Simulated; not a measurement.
## Electronic structure of CH₄BrNSi (SMILES C=N[SiH2]Br) in real space

```tsv
atom	x (Å)	y (Å)	z (Å)
C	-0.1834	1.5243	0.0653
N	-0.4146	0.4265	0.6370
Si	0.2391	-1.0796	0.0767
Br	-1.4456	-2.3557	-0.5804
H	0.4415	1.6364	-0.8350
H	-0.6149	2.4511	0.4596
H	1.1542	-0.9089	-1.0848
H	0.9158	-1.7510	1.2058
```

Geometry: PBE0-D4/def2-TZVP.

Computed with an electronic-structure code, RKS PBE0-D4/def2-TZVPP.

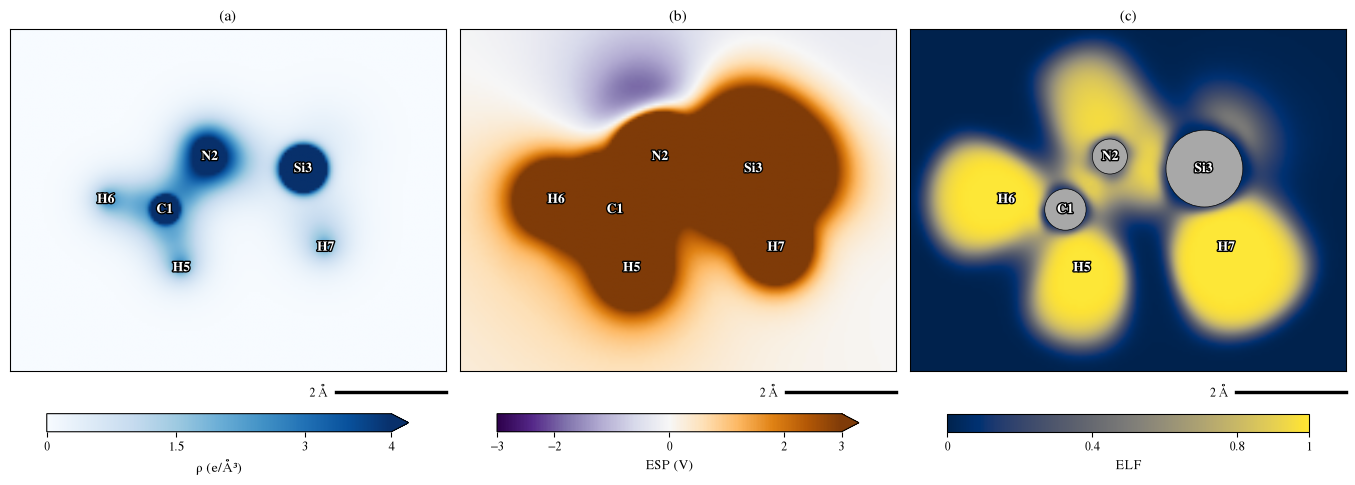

Figure 1. (a) electron density; (b) electrostatic potential; (c) ELF on the plane of atoms C1, N2 and Si3. Grey discs cover the atomic cores in the ELF map.

Question: Read the bonding off the picture.

Answer:
- The section cuts through C, N, Si and H sites.
- C–N (1.26 Å): the density is about 2.9 e/Å³ at the midpoint; the ELF peaks at about 0.90 between the atoms (a short, multiple covalent bond).
- Si–N (1.73 Å): the density is about 1.1 e/Å³ at the midpoint; the ELF peaks at about 0.90 between the atoms (a polar covalent bond).
- C–H (1.10 Å): ρ at the midpoint is about 2.1 e/Å³; the ELF climbs to about 1 towards the hydrogen, as it does in any bond to H (a covalent bond by its length).
- Si–H (1.49 Å): ρ is about 0.82 e/Å³ halfway; the ELF climbs to about 1 towards the hydrogen.
- The ELF also peaks beside N2, away from the bonds: lone-pair regions.
- In this plane, outside the dense part of the molecule, the potential is most negative (−1.9 V) near N2.

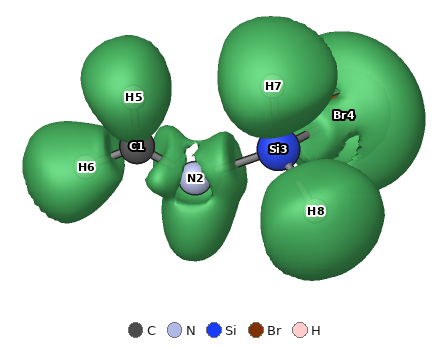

Figure 2. Isosurface of the ELF at 0.75 (green), seen from one side. Only the valence region is drawn (cores and ρ < 0.01 e/Å³ removed).

Question: Identify the bonds, lone pairs and shells in this picture.

Answer: The ELF exceeds this value in four regions around hydrogen nuclei, one region on Br in which the atom's valence shell and bonds are merged and one region on N in which the atom's valence shell and bonds are merged.

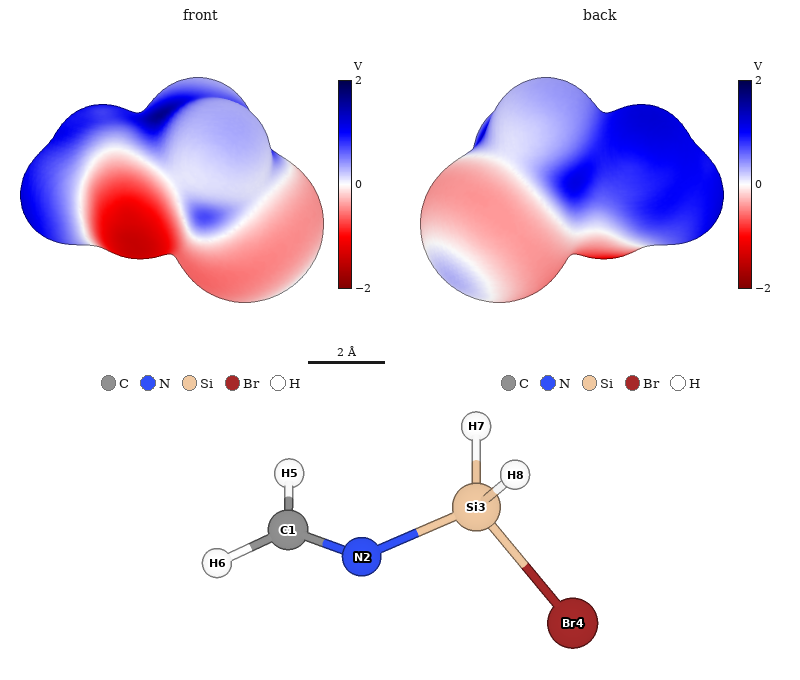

Figure 3. The molecular electrostatic potential painted on the density surface at 0.002 e/bohr³, seen from the front and from behind; the colour scale runs from red (negative) to blue (positive). The bare structure is drawn below in the same view.

Question: Describe the electrostatic potential map.

Answer: The most negative region (about −1.4 V) lies over N2, the most positive (about +1.5 V) over Si3. Br4 shows a σ-hole: about +0.3 V at the tip opposite its bond, against about −0.4 V on its flanks. N2 is a likely acceptor of a hydrogen bond.

Timing: the PBE0-D4/def2-TZVPP single point behind this (8 atoms in its input) took 1.9 s (wall time) on 4 threads of Arm Neoverse V2. Launch command: `dft run in.yaml --threads 4 --pin off --events-out ev --progress --plain --max-ram 10444MiB`. The host was shared, and the program was a development build.
